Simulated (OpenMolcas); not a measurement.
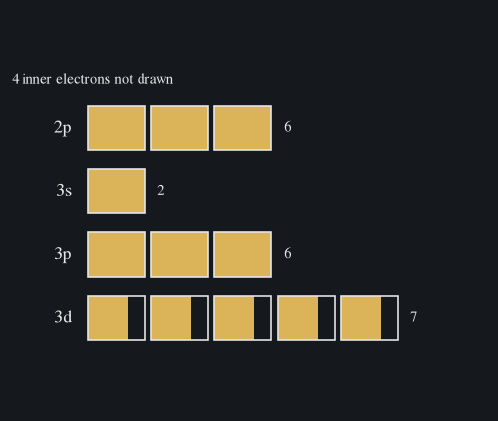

The outer shells of the leading configuration of the lowest level: a box for each of the 2l + 1 orbitals, shaded by the share of the shell that is filled, with the electron count at the right.

## Multiconfigurational calculation for Co²⁺ complex (part 1 of 2)

Co²⁺ with 6 ligands (OH; octahedron, 1.95 Å), neutralised by 6 outer point charges of +0.67 e, whose field is part of the energies. Computed at this level: state-averaged CASSCF, active space 7 electrons in the shell 3d, basis ANO-RCC-VDZP on the metal and ANO-RCC-VDZP on the ligands, DKH2 scalar Hamiltonian, spin-orbit coupling by RASSI with atomic mean-field integrals (OpenMolcas).

## Log (extracts)
```
--- SEWARD ---
Basis set label: CO.ANO-RCC...5S4P2D1F.

      Electronic valence basis set:
      ------------------
      Associated Effective Charge  27.000000 au
      Associated Actual Charge     27.000000 au
      Nuclear Model: Point charge

      Shell  nPrim  nBasis  Cartesian Spherical Contaminant
         s      21       5        X
         p      15       4        X
         d      10       2                 X
         f       6       1                 X
                  Relativistic Douglas-Kroll-Hess integrals:
                    - DKH order of Hamiltonian: 2
                    - DKH order of Properties : 0
                  Atomic mean-field integrals
--- RASSCF ---
Wave function specifications:
      -----------------------------

      Number of closed shell electrons          78
      Number of electrons in active shells       7
      Max number of holes in RAS1 space          0
      Max nr of electrons in RAS3 space          0
      Number of inactive orbitals               39
      Number of active orbitals                  5
      Number of secondary orbitals             104
      Spin quantum number                      1.5
      State symmetry                             1
Orbital specifications:
      -----------------------

      Symmetry species                           1   2
                                                ag  au
      Frozen orbitals                            0   0
      Inactive orbitals                         18  21
      Active orbitals                            5   0
      RAS1 orbitals                              0   0
      RAS2 orbitals                              5   0
      RAS3 orbitals                              0   0
      Secondary orbitals                        49  55
      Deleted orbitals                           0   0
      Number of basis functions                 72  76
      Number of CSFs                            10
      Number of root(s) required                10
      Iter CI   SX   CI       RASSCF       Energy    max ROT     max BLB   max BLB  Level Ln srch  Step   QN
          iter iter root      energy       change     param      element    value   shift minimum  type update
 Nr of preliminary CI iterations:   1
      Total energies have been shifted. Add                -1000.00 au
        1   1   13    0  -845.66100866    0.00E+00   4.81E-02   23  29 1  1.27E-01*  0.84   0.00    SX    NO
        2   1   13    0  -845.73462674   -7.36E-02* -1.57E-02    4  32 2  6.23E-02*  0.81   0.00    SX    NO
        3   1   12    0  -845.74900581   -1.44E-02* -9.66E-03   13  24 1  3.13E-02*  0.77   0.00    SX    NO
        4   1   12    0  -845.75260929   -3.60E-03*  6.43E-03   13  24 1  2.06E-02*  0.79   0.00    SX    NO
        5   1   12    0  -845.75370510   -1.10E-03* -9.93E-03   13  24 1  1.27E-02*  0.78   1.75    QN   YES
        6   1   10    0  -845.75434921   -6.44E-04*  1.80E-03   13  30 1  3.68E-03*  0.78   1.08    QN   YES
        7   1   10    0  -845.75440186   -5.26E-05*  2.32E-03   13  30 1  3.09E-03*  0.78   2.31    LS   YES
        8   1   10    0  -845.75442672   -2.49E-05* -1.18E-03   13  30 1  2.33E-03*  0.78   1.01    QN   YES
        9   1    9    0  -845.75444414   -1.74E-05* -9.06E-04   13  30 1  1.24E-03*  0.78   1.77    LS   YES
       10   1    9    0  -845.75444819   -4.05E-06*  5.35E-04    4  32 2  6.33E-04*  0.78   1.00    QN   YES
       11   1    9    0  -845.75445259   -4.40E-06*  7.10E-04   16  35 2 -3.16E-04*  0.78   2.33    LS   YES
       12   1    8    0  -845.75445471   -2.12E-06*  1.18E-04    4  32 2 -3.62E-04*  0.78   1.00    QN   YES
       13   1    8    0  -845.75445534   -6.27E-07*  1.57E-04   10  30 1  2.07E-04*  0.78   2.33    LS   YES
       14   1    8    0  -845.75445564   -3.02E-07*  6.77E-05    6  34 2  3.03E-04*  0.78   1.00    QN   YES
       15   1    7    0  -845.75445582   -1.78E-07*  4.98E-05    6  34 2  9.40E-05   0.78   1.74    LS   YES
       16   1    7    0  -845.75445586   -3.89E-08* -3.42E-05   22  28 1  7.44E-05   0.78   1.00    QN   YES
       17   1    7    0  -845.75445590   -3.95E-08* -3.46E-05    6  34 2 -3.37E-05   0.78   2.01    LS   YES
       18   1    7    0  -845.75445591   -1.35E-08* -1.60E-05   16  30 1 -2.59E-05   0.78   0.99    QN   YES
       19   1    6    0  -845.75445592   -5.96E-09   3.71E-05   16  30 1 -2.10E-05   0.78   2.50    QN   YES
      Convergence after 19 iterations
       20   1    6    0  -845.75445592   -5.55E-09   3.71E-05   16  30 1 -1.05E-05   0.78   2.50    QN   YES
      Natural orbitals and occupation numbers for root  1
      sym 1:   1.019576   1.980424   1.019576   1.980424   1.000000
      Natural orbitals and occupation numbers for root  2
      sym 1:   1.980424   1.980424   1.019576   1.019576   1.000000
      Natural orbitals and occupation numbers for root  3
      sym 1:   1.997679   1.000000   1.002321   1.997679   1.002321
::    RASSCF root number  1 Total energy:  -1845.80909485
::    RASSCF root number  2 Total energy:  -1845.80909485
::    RASSCF root number  3 Total energy:  -1845.80726620
::    RASSCF root number  4 Total energy:  -1845.77015204
::    RASSCF root number  5 Total energy:  -1845.76993355
::    RASSCF root number  6 Total energy:  -1845.76993355
::    RASSCF root number  7 Total energy:  -1845.72547350
::    RASSCF root number  8 Total energy:  -1845.69601981
::    RASSCF root number  9 Total energy:  -1845.69379544
::    RASSCF root number 10 Total energy:  -1845.69379544
--- RASSCF ---
Wave function specifications:
      -----------------------------

      Number of closed shell electrons          78
      Number of electrons in active shells       7
      Max number of holes in RAS1 space          0
      Max nr of electrons in RAS3 space          0
      Number of inactive orbitals               39
      Number of active orbitals                  5
      Number of secondary orbitals             104
      Spin quantum number                      0.5
      State symmetry                             1
Orbital specifications:
      -----------------------

      Symmetry species                           1   2
                                                ag  au
      Frozen orbitals                            0   0
      Inactive orbitals                         18  21
      Active orbitals                            5   0
      RAS1 orbitals                              0   0
      RAS2 orbitals                              5   0
      RAS3 orbitals                              0   0
      Secondary orbitals                        49  55
      Deleted orbitals                           0   0
      Number of basis functions                 72  76
      Number of CSFs                            40
      Number of root(s) required                40
      Iter CI   SX   CI       RASSCF       Energy    max ROT     max BLB   max BLB  Level Ln srch  Step   QN
          iter iter root      energy       change     param      element    value   shift minimum  type update
 Nr of preliminary CI iterations:   1
      Total energies have been shifted. Add                -1000.00 au
        1   1   12    0  -845.63664263    0.00E+00   8.41E-03   22  28 1 -1.49E-02*  0.77   0.00    SX    NO
        2   1   11    0  -845.63737800   -7.35E-04*  4.97E-03    8  33 2 -7.91E-03*  0.76   0.00    SX    NO
        3   1   11    0  -845.63753663   -1.59E-04*  1.58E-03   23  29 1 -3.24E-03*  0.76   0.00    SX    NO
        4   1   10    0  -845.63757815   -4.15E-05*  1.10E-03    8  33 2 -1.82E-03*  0.76   0.00    SX    NO
        5   1   10    0  -845.63759171   -1.36E-05* -1.11E-03   23  29 1 -9.31E-04*  0.76   1.45    QN   YES
        6   1    9    0  -845.63760026   -8.55E-06* -4.43E-04    8  33 2  3.56E-04*  0.76   1.24    QN   YES
        7   1    9    0  -845.63760153   -1.27E-06*  2.95E-04   14  34 1 -1.49E-04*  0.76   1.63    QN   YES
        8   1    8    0  -845.63760211   -5.81E-07*  1.28E-04   14  34 1 -9.57E-05   0.76   1.33    QN   YES
        9   1    8    0  -845.63760224   -1.30E-07* -4.89E-05   14  34 1 -5.39E-05   0.76   1.44    QN   YES
       10   1    7    0  -845.63760228   -4.45E-08* -3.13E-05   22  28 1 -2.53E-05   0.76   1.52    QN   YES
       11   1    7    0  -845.63760230   -1.87E-08* -2.10E-05   22  28 1 -2.38E-05   0.76   1.40    QN   YES
       12   1    6    0  -845.63760231   -5.56E-09   1.06E-05   13  24 1  1.02E-05   0.76   1.37    QN   YES
      Convergence after 12 iterations
       13   1    6    0  -845.63760231   -1.41E-09   1.06E-05   13  24 1  4.99E-06   0.76   1.37    QN   YES
      Natural orbitals and occupation numbers for root  1
      sym 1:   1.972131   1.937507   1.009518   1.958082   0.122761
      Natural orbitals and occupation numbers for root  2
      sym 1:   1.939666   1.974274   0.122764   1.953783   1.009513
      Natural orbitals and occupation numbers for root  3
      sym 1:   0.977910   1.935532   1.839825   1.173414   1.073318
::    RASSCF root number  1 Total energy:  -1845.75376028
::    RASSCF root number  2 Total energy:  -1845.75376028
::    RASSCF root number  3 Total energy:  -1845.71944945
::    RASSCF root number  4 Total energy:  -1845.71944945
::    RASSCF root number  5 Total energy:  -1845.71894636
::    RASSCF root number  6 Total energy:  -1845.71883207
::    RASSCF root number  7 Total energy:  -1845.71806615
::    RASSCF root number  8 Total energy:  -1845.71806615
::    RASSCF root number  9 Total energy:  -1845.69286651
::    RASSCF root number 10 Total energy:  -1845.69286651
::    RASSCF root number 11 Total energy:  -1845.69240177
::    RASSCF root number 12 Total energy:  -1845.68783692
::    RASSCF root number 13 Total energy:  -1845.67465604
::    RASSCF root number 14 Total energy:  -1845.67465604
::    RASSCF root number 15 Total energy:  -1845.67304166
::    RASSCF root number 16 Total energy:  -1845.66777103
::    RASSCF root number 17 Total energy:  -1845.66705033
::    RASSCF root number 18 Total energy:  -1845.66705033
::    RASSCF root number 19 Total energy:  -1845.65702613
::    RASSCF root number 20 Total energy:  -1845.65702613
::    RASSCF root number 21 Total energy:  -1845.64116217
::    RASSCF root number 22 Total energy:  -1845.64116217
::    RASSCF root number 23 Total energy:  -1845.64024305
::    RASSCF root number 24 Total energy:  -1845.63712160
::    RASSCF root number 25 Total energy:  -1845.63469520
::    RASSCF root number 26 Total energy:  -1845.63469520
::    RASSCF root number 27 Total energy:  -1845.63198442
::    RASSCF root number 28 Total energy:  -1845.63198442
::    RASSCF root number 29 Total energy:  -1845.59519073
::    RASSCF root number 30 Total energy:  -1845.59519073
```

(Continued in part 2.) Outcome of the run: converged.

The OpenMolcas run behind this (13 atoms in its input) took 25 s of wall time on one thread of Arm Neoverse V2. Command: `OMP_NUM_THREADS=1 MOLCAS_MEM=2457 MOLCAS_PROJECT=a pymolcas a.inp > a.log`. The host was shared with other jobs, which can slow a run.
